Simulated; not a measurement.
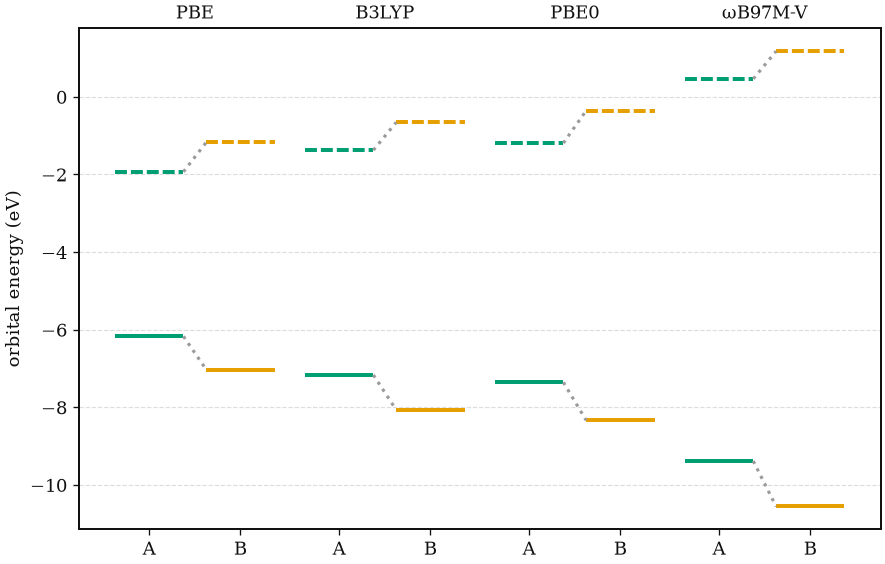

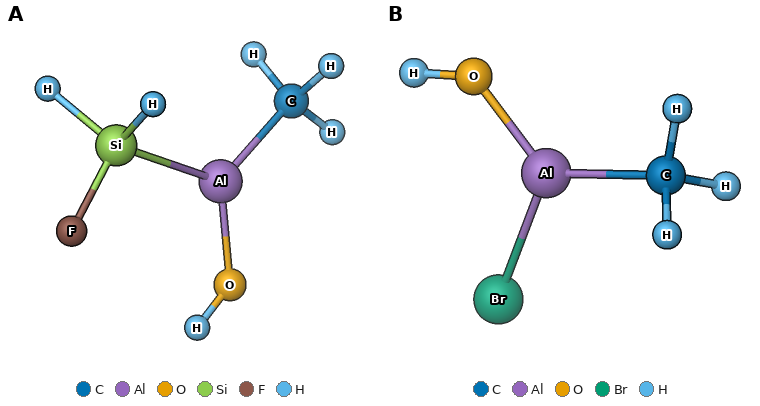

One change: A, CH₆AlFOSi (SMILES [CH3][Al]([OH])[SiH2]F), becomes B, CH₄AlBrO (SMILES [CH3][Al]([OH])[Br]). SiH₂F (bound through Si) on Al is replaced by Br. HOMO (solid) and LUMO (dashed) computed in def2-TZVPP at PBE0-D4/def2-TZVP geometries, both minima by their frequencies, gas phase. Empty levels above zero depend strongly on the basis.

Q: What does the change do to HOMO and LUMO?

A: PBE: the HOMO falls by 0.86 eV, the LUMO rises by 0.76 eV, and the separation goes from 4.24 to 5.85 eV. B3LYP: the HOMO falls by 0.90 eV, the LUMO rises by 0.72 eV, and the separation goes from 5.79 to 7.41 eV. PBE0: the HOMO falls by 0.98 eV, the LUMO rises by 0.83 eV, and the separation goes from 6.16 to 7.98 eV. ωB97M-V: the HOMO falls by 1.17 eV, the LUMO rises by 0.71 eV, and the separation goes from 9.85 to 11.73 eV.

Q: Do the functionals agree on the effect?

A: They agree on the direction for both levels; the HOMO shift lies between −1.17 and −0.86 eV and the LUMO shift between 0.71 and 0.83 eV, while the separations themselves differ by up to 5.9 eV between functionals.

Note: one conformer of each flexible molecule.
